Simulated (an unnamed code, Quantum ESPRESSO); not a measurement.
# 2H-WSe2 on 2H-MoSe2, AA' stacking: the dipole at a withheld member of a series

How the rows were computed: Quantum ESPRESSO 7.5, PBE, GBRV ultrasoft. Cell and atoms are relaxed without a field with a D3(BJ) correction and then held. Sawtooth field with dipole correction, 17 Å of vacuum in the starting cell, Fermi-Dirac smearing of 0.002 Ry; bands along a path at each field. The series steps the field along the normal.

| field along the normal | dipole (e Å) |
| --- | --- |
| 0 V/Å | 0.002 |
| 0.05 V/Å | 0.032 |
| 0.1 V/Å | 0.060 |
| 0.3 V/Å | 0.177 |
| 0.4 V/Å | 0.235 |

One more run was made and is withheld. What is the dipole at 0.2 V/Å?

**Worked estimate.** The rows at 0.1 V/Å and 0.3 V/Å give a slope of (0.177 − (0.060))/(0.3 − (0.1)) = 0.585, so a straight line gives 0.118 e Å. A parabola through these and the row at 0.05 V/Å gives 0.118 e Å.

**The withheld run.** 0.119 e Å. The line misses by −0.001 and the parabola by −0.001 e Å. Both misses are under 5 % of the step from the nearer row.

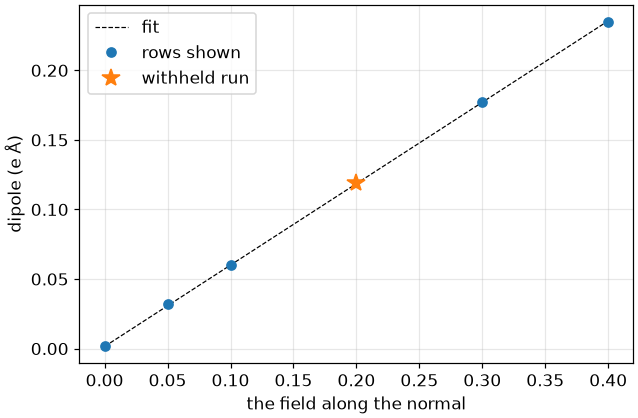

The rows shown, the fit and the withheld run.

**Limits.** Ions are held; semilocal gaps are too small; in strong fields empty levels can belong to the vacuum; one stacking. The layers share one strained lattice. Members without a usable value, or on the other side of zero field or charge, are not listed.

Measured cost of this study's runs, whether or not they are used above (PBE, MoWSe4, 6 atoms), all on 4 MPI ranks of Arm Neoverse V1, shared host:

| program | run | k-mesh | cutoff | runs | wall time |
| --- | --- | --- | --- | --- | --- |
| Quantum ESPRESSO's pw.x | SCF | 12×12×1 | 40 Ry | 11 | 2.4 to 5.3 min each |
| Quantum ESPRESSO's pp.x | post-processing | – | – | 11 | 1.3 to 1.5 s each |
| Quantum ESPRESSO's pw.x | bands at fixed density | – | 40 Ry | 11 | 59 to 65 s each |

Each time is that of one step. Some steps read the files of earlier runs, which need not all be listed here.
